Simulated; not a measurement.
**InH$_{3}$Cl$_{2}$O: geometry relaxation**

InH$_{3}$Cl$_{2}$O, computed with RKS PBE-D4/def2-SVP.

The input holds or restrains some coordinates. It belongs to a series of runs on one base structure; here: pulled along the bonds that form and break, towards end B. Figures and captions count atoms from 1; the log counts them from 0 in places.

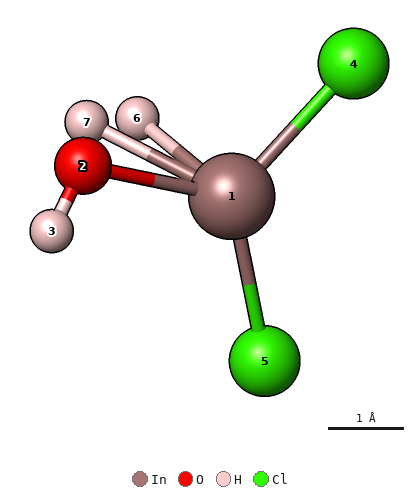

*The starting structure (ball-and-stick view, seen at a tilt; atoms are numbered from 1 in the order of the input). Sticks mark near contacts.*

Bond lengths as drawn: Cl–In 2.44 Å, H–In 2.07 to 2.23 Å, H–O 1.01 Å and In–O 2.34 Å.

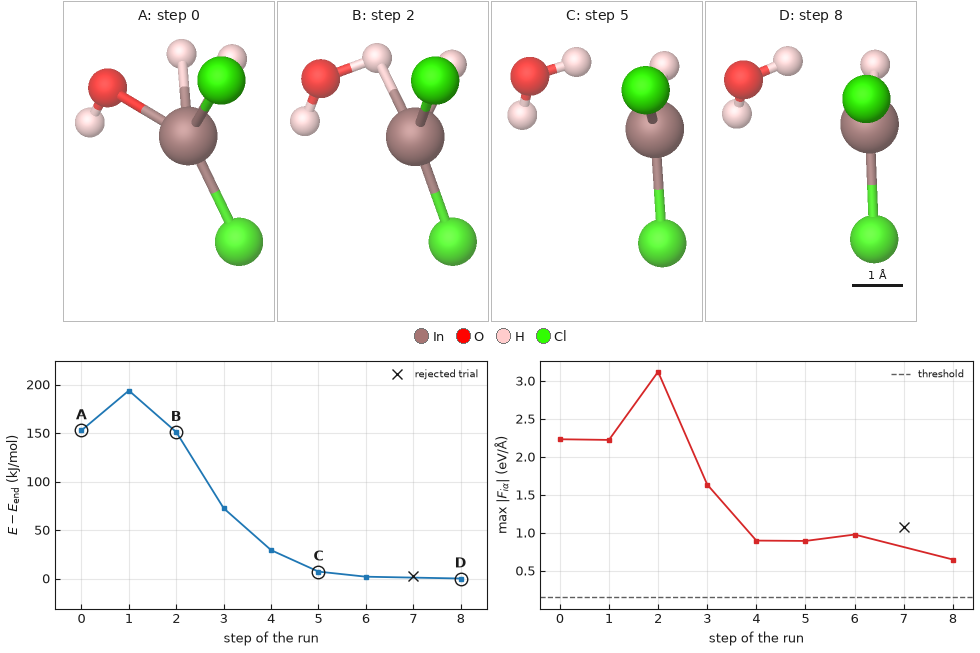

*Frames of the restrained relaxation (ball-and-stick view, seen at a tilt) above the curves, on which the letters mark them (the first geometry is step 0 here and step 1 in the log).*

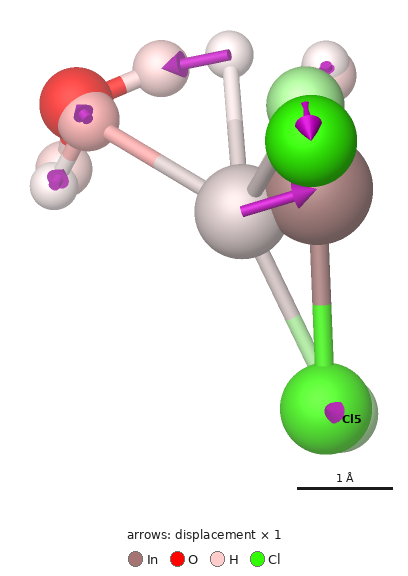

*Start (faint) and end (solid) with the displacements as pink arrows, at true length (ball-and-stick view, seen at a tilt). The two geometries are laid on each other by the best rigid fit.*

The energy falls by 152.7 kJ/mol in 8 geometry steps. The largest force component goes from 2.2 to 0.65 eV/Å. The line search rejected the trial step at point 7 (counted from 0) and went back. In1 moves most after the best rigid fit: 0.84 Å. Largest moves by element: In 0.84 Å, H 0.79 Å, Cl 0.53 Å, O 0.27 Å. Distances before and after: In1–O2 2.340 → 3.176 Å, O2–H7 1.640 → 0.995 Å, In1–H7 2.226 → 2.829 Å, In1–H6 2.070 → 1.761 Å. New bonds form: O2–H7 (1.64 → 0.99 Å). Bonds break: In1–O2 (2.34 → 3.18 Å). Among the angles that change: Cl4–In1–H6 88.5° → 124.7°, Cl5–In1–H6 110.0° → 120.9°, Cl4–In1–Cl5 120.0° → 114.1°. (Atoms are counted from 1 in the order of the input.)

The input that produced these results follows, with the program's output.

The input
```yaml
crystal:
  periodic: [false, false, false]
  atoms:
    - { symbol: In, position_ang: [0.0, 0.0, 0.0] }
    - { symbol: O, position_ang: [0.0, 0.0, 2.34] }
    - { symbol: H, position_ang: [-0.9095, -0.2814, 2.6771] }
    - { symbol: Cl, position_ang: [2.113, 0.0, -1.22] }
    - { symbol: Cl, position_ang: [-2.113, 0.0, -1.22] }
    - { symbol: H, position_ang: [0.4415, 1.9141, 0.6527] }
    - { symbol: H, position_ang: [0.3347, 1.4511, 1.654] }
basis:
  gaussian: { orbitals: def2-SVP }
hamiltonian:
  xc: pbe
  dispersion: d4
relax:
  f_tol: 0.15
  max_steps: 25
  restrain:
    - { distance: [0, 5], at: 1.77, k: 30.0 }
    - { distance: [6, 1], at: 1.01, k: 30.0 }
    - { distance: [0, 1], at: 3.19, k: 30.0 }
    - { distance: [6, 5], at: 1.86, k: 30.0 }
```

Run as:
```bash
dft run input.yaml --threads 2 --pin off --max-ram 3072MiB --backend cpu --events-out ev --progress --plain --runs-dir out
```

Output
```
The last accepted step is kept in [file] (removed where the run ends without a failure and the disk answers)
Engine: dft, aarch64-unknown-linux-gnu
Functional definition: PBE
  parameter kappa = 0.804
  parameter beta = 0.06672455060314922
  exchange = pbe_x(kappa = kappa, mu = beta*pi^2/3)
  correlation = pbe_c(beta = beta)
1023 factors; their error is unknown
mean field evaluation 1: about -32285.8345 eV, gradient 6.2e1 eV
mean field evaluation 2: about -32138.4886 eV, gradient 1.8e2 eV
mean field evaluation 4: about -32292.1846 eV, gradient 2.3e1 eV
mean field evaluation 8: about -32293.8314 eV, gradient 3.1e-1 eV
mean field evaluation 16: about -32293.7949 eV, gradient 1.9e-3 eV
mean field -32293.79486312 eV, -1186.7750716995 hartree, gradient 2.8e-5 eV, S^2 0.000000; 0 other end points of the search recorded, 0 dependent functions left out
the calculation of the forces begins
reference -32293.79491145 eV, -1186.7750734756 hartree; 33, 33 occupied and 58, 58 virtual orbitals, 1023 factors
relax step   1: F+E_penalty+E_count = -32293.95511765 eV  Δ(F+E_penalty+E_count) = +0.000e0 eV  max|allowed force component| = 2.231e0 eV/Å  E_restraint = 26.60848544 eV  max|allowed force component, restraints' pulls added| = 2.646e1 eV/Å  Δτ_max = 0.0000 Å  (29 SCF iters, accepted)
  distance In 0 - H 5 = 2.0700 Å
  distance H 6 - O 1 = 1.6396 Å
  distance In 0 - O 1 = 2.3400 Å
  distance H 6 - H 5 = 1.1083 Å
these checks for a lower state are left out or cut short: starts, cluster_reference, orbital_swaps, neighbouring_geometries, increment
1023 factors; their error is unknown
mean field -32293.37401483 eV, -1186.7596058098 hartree, gradient 1.6e-5 eV, S^2 0.000000; 0 other end points of the search recorded, 0 dependent functions left out
the calculation of the forces begins
reference -32293.37406233 eV, -1186.7596075555 hartree; 33, 33 occupied and 58, 58 virtual orbitals, 1023 factors
relax step   2: F+E_penalty+E_count = -32293.52978923 eV  Δ(F+E_penalty+E_count) = +4.253e-1 eV  max|allowed force component| = 2.223e0 eV/Å  E_restraint = 12.53646416 eV  max|allowed force component, restraints' pulls added| = 1.853e1 eV/Å  Δτ_max = 0.1950 Å  (36 SCF iters, accepted)
  distance In 0 - H 5 = 2.0048 Å
  distance H 6 - O 1 = 1.4187 Å
  distance In 0 - O 1 = 2.5683 Å
  distance H 6 - H 5 = 1.3834 Å
these checks for a lower state are left out or cut short: starts, cluster_reference, orbital_swaps, neighbouring_geometries, increment
1023 factors; their error is unknown
mean field evaluation 32: about -32293.8281 eV, gradient 1.0e-1 eV
mean field -32293.82811256 eV, -1186.7762935935 hartree, gradient 1.9e-5 eV, S^2 0.000000; 0 other end points of the search recorded, 0 dependent functions left out
the calculation of the forces begins
reference -32293.82815960 eV, -1186.7762953223 hartree; 33, 33 occupied and 58, 58 virtual orbitals, 1023 factors
relax step   3: F+E_penalty+E_count = -32293.97319171 eV  Δ(F+E_penalty+E_count) = -4.434e-1 eV  max|allowed force component| = 3.120e0 eV/Å  E_restraint = 4.25155777 eV  max|allowed force component, restraints' pulls added| = 1.092e1 eV/Å  Δτ_max = 0.1949 Å  (35 SCF iters, accepted)
  distance In 0 - H 5 = 1.9218 Å
  distance H 6 - O 1 = 1.2067 Å
  distance In 0 - O 1 = 2.7737 Å
  distance H 6 - H 5 = 1.6400 Å
these checks for a lower state are left out or cut short: starts, cluster_reference, orbital_swaps, neighbouring_geometries, increment
1023 factors; their error is unknown
mean field -32294.64622434 eV, -1186.8063586469 hartree, gradient 1.7e-5 eV, S^2 0.000000; 0 other end points of the search recorded, 0 dependent functions left out
the calculation of the forces begins
reference -32294.64627094 eV, -1186.8063603597 hartree; 33, 33 occupied and 58, 58 virtual orbitals, 1023 factors
relax step   4: F+E_penalty+E_count = -32294.78711300 eV  Δ(F+E_penalty+E_count) = -8.139e-1 eV  max|allowed force component| = 1.635e0 eV/Å  E_restraint = 0.56293247 eV  max|allowed force component, restraints' pulls added| = 4.611e0 eV/Å  Δτ_max = 0.1924 Å  (31 SCF iters, accepted)
  distance In 0 - H 5 = 1.8168 Å
  distance H 6 - O 1 = 1.0210 Å
  distance In 0 - O 1 = 3.0032 Å
  distance H 6 - H 5 = 1.8421 Å
these checks for a lower state are left out or cut short: starts, cluster_reference, orbital_swaps, neighbouring_geometries, increment
1023 factors; their error is unknown
mean field -32295.09785594 eV, -1186.8229558024 hartree, gradient 2.5e-5 eV, S^2 0.000000; 0 other end points of the search recorded, 0 dependent functions left out
the calculation of the forces begins
reference -32295.09790280 eV, -1186.8229575244 hartree; 33, 33 occupied and 58, 58 virtual orbitals, 1023 factors
relax step   5: F+E_penalty+E_count = -32295.23468359 eV  Δ(F+E_penalty+E_count) = -4.476e-1 eV  max|allowed force component| = 8.969e-1 eV/Å  E_restraint = 0.02519348 eV  max|allowed force component, restraints' pulls added| = 1.270e0 eV/Å  Δτ_max = 0.1909 Å  (31 SCF iters, accepted)
  distance In 0 - H 5 = 1.7785 Å
  distance H 6 - O 1 = 0.9852 Å
  distance In 0 - O 1 = 3.1594 Å
  distance H 6 - H 5 = 1.8677 Å
these checks for a lower state are left out or cut short: starts, cluster_reference, orbital_swaps, neighbouring_geometries, increment
1023 factors; their error is unknown
mean field -32295.32698787 eV, -1186.8313762455 hartree, gradient 2.3e-5 eV, S^2 0.000000; 0 other end points of the search recorded, 0 dependent functions left out
the calculation of the forces begins
reference -32295.32703535 eV, -1186.8313779902 hartree; 33, 33 occupied and 58, 58 virtual orbitals, 1023 factors
relax step   6: F+E_penalty+E_count = -32295.46417843 eV  Δ(F+E_penalty+E_count) = -2.295e-1 eV  max|allowed force component| = 8.922e-1 eV/Å  E_restraint = 0.00499642 eV  max|allowed force component, restraints' pulls added| = 8.922e-1 eV/Å  Δτ_max = 0.1973 Å  (30 SCF iters, accepted)
  distance In 0 - H 5 = 1.7723 Å
  distance H 6 - O 1 = 0.9996 Å
  distance In 0 - O 1 = 3.1829 Å
  distance H 6 - H 5 = 1.8730 Å
these checks for a lower state are left out or cut short: starts, cluster_reference, orbital_swaps, neighbouring_geometries, increment
1023 factors; their error is unknown
mean field evaluation 64: about -32295.3798 eV, gradient 9.6e-4 eV
mean field -32295.37976863 eV, -1186.8333159025 hartree, gradient 1.0e-5 eV, S^2 0.000000; 0 other end points of the search recorded, 0 dependent functions left out
the calculation of the forces begins
reference -32295.37981619 eV, -1186.8333176503 hartree; 33, 33 occupied and 58, 58 virtual orbitals, 1023 factors
relax step   7: F+E_penalty+E_count = -32295.51859571 eV  Δ(F+E_penalty+E_count) = -5.442e-2 eV  max|allowed force component| = 9.764e-1 eV/Å  E_restraint = 0.01114438 eV  max|allowed force component, restraints' pulls added| = 9.789e-1 eV/Å  Δτ_max = 0.1935 Å  (27 SCF iters, accepted)
  distance In 0 - H 5 = 1.7663 Å
  distance H 6 - O 1 = 1.0028 Å
  distance In 0 - O 1 = 3.1730 Å
  distance H 6 - H 5 = 1.8797 Å
these checks for a lower state are left out or cut short: starts, cluster_reference, orbital_swaps, neighbouring_geometries, increment
1023 factors; their error is unknown
mean field -32295.36874616 eV, -1186.8329108342 hartree, gradient 1.0e-5 eV, S^2 0.000000; 0 other end points of the search recorded, 0 dependent functions left out
the calculation of the forces begins
reference -32295.36879434 eV, -1186.8329126046 hartree; 33, 33 occupied and 58, 58 virtual orbitals, 1023 factors
relax step   8: F+E_penalty+E_count = -32295.50767886 eV  Δ(F+E_penalty+E_count) = +1.092e-2 eV  max|allowed force component| = 1.078e0 eV/Å  E_restraint = 0.01064777 eV  max|allowed force component, restraints' pulls added| = 1.078e0 eV/Å  Δτ_max = 0.1446 Å  (26 SCF iters, rejected (line search))
  distance In 0 - H 5 = 1.7588 Å
  distance H 6 - O 1 = 0.9962 Å
  distance In 0 - O 1 = 3.1830 Å
  distance H 6 - H 5 = 1.8786 Å
these checks for a lower state are left out or cut short: starts, cluster_reference, orbital_swaps, neighbouring_geometries, increment
1023 factors; their error is unknown
mean field -32295.39856158 eV, -1186.8340065307 hartree, gradient 1.1e-5 eV, S^2 0.000000; 0 other end points of the search recorded, 0 dependent functions left out
the calculation of the forces begins
reference -32295.39860921 eV, -1186.8340082812 hartree; 33, 33 occupied and 58, 58 virtual orbitals, 1023 factors
relax step   9: F+E_penalty+E_count = -32295.53788591 eV  Δ(F+E_penalty+E_count) = -1.929e-2 eV  max|allowed force component| = 6.475e-1 eV/Å  E_restraint = 0.00901852 eV  max|allowed force component, restraints' pulls added| = 1.055e-1 eV/Å  Δτ_max = 0.0723 Å  (26 SCF iters, accepted)
  distance In 0 - H 5 = 1.7607 Å
  distance H 6 - O 1 = 0.9945 Å
  distance In 0 - O 1 = 3.1757 Å
  distance H 6 - H 5 = 1.8684 Å
1023 factors; their error is unknown
mean field evaluation 96: about -32295.3986 eV, gradient 3.7e-3 eV
mean field -32295.39856158 eV, -1186.8340065307 hartree, gradient 1.0e-5 eV, S^2 0.000000; 1 other end points of the search recorded, 0 dependent functions left out
the calculation of the forces begins
reference -32295.39860921 eV, -1186.8340082812 hartree; 33, 33 occupied and 58, 58 virtual orbitals, 1023 factors
Total energy: -32295.53793355 eV, -1186.8391283560 hartree
Atom 0 at     0.200678     0.607478    -0.531832 Å, force    -0.023206     0.136417     0.591776 eV/Å
Atom 1 at     0.029409     0.095703     2.597660 Å, force     0.155747     0.570102    -0.647541 eV/Å
Atom 2 at    -0.916800    -0.002346     2.813702 Å, force    -0.069365     0.014395    -0.005221 eV/Å
Atom 3 at     2.065177    -0.322504    -1.632525 Å, force    -0.019001     0.008051     0.027413 eV/Å
Atom 4 at    -1.877126    -0.249790    -1.260448 Å, force     0.020583     0.004452     0.022818 eV/Å
Atom 5 at     0.277904     1.924719     0.633915 Å, force     0.023140    -0.100600    -0.402593 eV/Å
Atom 6 at     0.087458     1.030541     2.263328 Å, force    -0.087899    -0.632817     0.413346 eV/Å
Dipole moment:    -0.232358     0.510695     0.424467 e Å
```

Trajectory as extended XYZ (Å, eV, eV/Å), 9 frames, from step=1 to step=9
```
7
Properties=species:S:1:pos:R:3:forces:R:3 step=1 energy=-32293.95512
In    0.0000    0.0000    0.0000    0.1329   0.2716   0.6747
O     0.0000    0.0000    2.3400   -0.6675  -0.0866  -1.6908
H    -0.9095   -0.2814    2.6771    1.0210   0.5783  -0.3965
Cl    2.1130    0.0000   -1.2200   -0.7883  -0.2667   0.4334
Cl   -2.1130    0.0000   -1.2200    0.8009  -0.1005   0.5614
H     0.4415    1.9141    0.6527   -0.1374  -0.6118   2.2314
H     0.3347    1.4511    1.6540   -0.3616   0.2156  -1.8136
7
Properties=species:S:1:pos:R:3:forces:R:3 step=2 energy=-32293.52979
In    0.0136    0.0601   -0.1272    0.2049   1.2946   1.0960
O     0.0160    0.0871    2.4410    0.1289   0.6251  -2.2225
H    -0.9021   -0.2764    2.6747    0.9545   1.3145  -0.3070
Cl    2.1102   -0.0021   -1.2194   -0.0199  -0.4855  -0.0734
Cl   -2.1088   -0.0006   -1.2175    0.3489  -0.2278   0.3084
H     0.4385    1.9010    0.5434   -0.3416  -0.7912   1.1767
H     0.2993    1.3146    1.7887   -1.2758  -1.7297   0.0219
7
Properties=species:S:1:pos:R:3:forces:R:3 step=3 energy=-32293.97319
In    0.0279    0.1318   -0.2465    0.0429   1.8806   1.0935
O     0.0375    0.1596    2.5271    0.3427   1.2171  -2.0881
H    -0.8904   -0.2524    2.6718    1.3016   1.8441  -0.5400
Cl    2.1181   -0.0103   -1.2257    0.7129  -0.6979  -0.4956
Cl   -2.1092   -0.0048   -1.2163   -0.0758  -0.3658   0.0626
H     0.4302    1.8775    0.4493   -0.4913  -0.7582   0.3133
H     0.2526    1.1824    1.9240   -1.8330  -3.1199   1.6543
7
Properties=species:S:1:pos:R:3:forces:R:3 step=4 energy=-32294.78711
In    0.0378    0.2320   -0.3768    0.0181   1.6347   0.9056
O     0.0580    0.2185    2.6263    0.0797  -0.2791  -0.8071
H    -0.8581   -0.1962    2.6563    0.9960   1.4354  -0.4097
Cl    2.1510   -0.0355   -1.2488    0.8565  -0.7600  -0.5941
Cl   -2.1217   -0.0197   -1.2208   -0.2812  -0.4220  -0.0914
H     0.4086    1.8334    0.3970   -0.4652  -0.3855   0.1040
H     0.1912    1.0511    2.0506   -1.2039  -1.2235   0.8929
7
Properties=species:S:1:pos:R:3:forces:R:3 step=5 energy=-32295.23468
In    0.0713    0.3797   -0.4930    0.2632   0.8969   0.5523
O     0.0821    0.1910    2.6607   -0.0085  -0.5887  -0.3874
H    -0.8527   -0.1322    2.6787    0.5136   0.7458  -0.1669
Cl    2.2110   -0.1505   -1.3337   -0.0882  -0.3898  -0.1826
Cl   -2.1251   -0.0770   -1.2368    0.1707  -0.2488   0.0044
H     0.3321    1.8506    0.4720   -0.2579  -0.2050  -0.1188
H     0.1480    1.0222    2.1359   -0.5928  -0.2104   0.2990
7
Properties=species:S:1:pos:R:3:forces:R:3 step=6 energy=-32295.46418
In    0.1193    0.5633   -0.5469    0.2018   0.2038   0.5652
O     0.0972    0.1130    2.6039   -0.7551   0.3698  -0.6890
H    -0.8712   -0.0810    2.7460    0.8922   0.3546  -0.1555
Cl    2.1618   -0.2928   -1.4185   -0.3538  -0.0198   0.0088
Cl   -2.0305   -0.1764   -1.2476    0.3120  -0.0063   0.0465
H     0.2816    1.9369    0.5612   -0.1149  -0.1577  -0.3553
H     0.1083    1.0208    2.1857   -0.1822  -0.7445   0.5794
7
Properties=species:S:1:pos:R:3:forces:R:3 step=7 energy=-32295.51860
In    0.1707    0.6267   -0.5554    0.1256   0.0741   0.6523
O     0.0760    0.1034    2.5728   -0.9654   0.7522  -0.4041
H    -0.8779   -0.0481    2.8312    0.9518   0.1505  -0.2678
Cl    2.0674   -0.3625   -1.5723   -0.1404   0.0792   0.0628
Cl   -1.8959   -0.2320   -1.3169    0.0361   0.0245   0.0213
H     0.2585    1.9304    0.6331   -0.0065  -0.1041  -0.4895
H     0.0678    1.0659    2.2913   -0.0011  -0.9764   0.4251
7
Properties=species:S:1:pos:R:3:forces:R:3 step=8 energy=-32295.50768 accepted=F
In    0.1775    0.6382   -0.5588    0.0136   0.0237   0.5586
O     0.0289    0.0538    2.5666   -0.9156   0.5476  -0.2118
H    -0.8954    0.0221    2.9563    1.0776   0.0986  -0.5564
Cl    2.0798   -0.3231   -1.5734   -0.0644   0.0339   0.0231
Cl   -1.8830   -0.2396   -1.3059    0.0249   0.0251   0.0026
H     0.2654    1.9560    0.6027    0.0036  -0.1053  -0.3467
H     0.0936    0.9764    2.1964   -0.1398  -0.6237   0.5306
7
Properties=species:S:1:pos:R:3:forces:R:3 step=9 energy=-32295.53789
In    0.2007    0.6075   -0.5318   -0.0232   0.1364   0.5918
O     0.0294    0.0957    2.5977    0.1557   0.5701  -0.6475
H    -0.9168   -0.0023    2.8137   -0.0694   0.0144  -0.0052
Cl    2.0652   -0.3225   -1.6325   -0.0190   0.0081   0.0274
Cl   -1.8771   -0.2498   -1.2604    0.0206   0.0045   0.0228
H     0.2779    1.9247    0.6339    0.0231  -0.1006  -0.4026
H     0.0875    1.0305    2.2633   -0.0879  -0.6328   0.4133
```

Results in brief

```tsv
quantity	value
outcome	converged under the restraints of the input
total energy	−32295.5379 eV
mean-field energy	−32295.3986 eV
largest force (length of the vector) at the end, held atoms and coordinates included	0.877 eV/Å
hardware	2 threads of Arm Neoverse V1, 24 GiB of memory available, shared host
wall time	16 s (CPU time 30 s)
peak memory	0.13 GiB
```
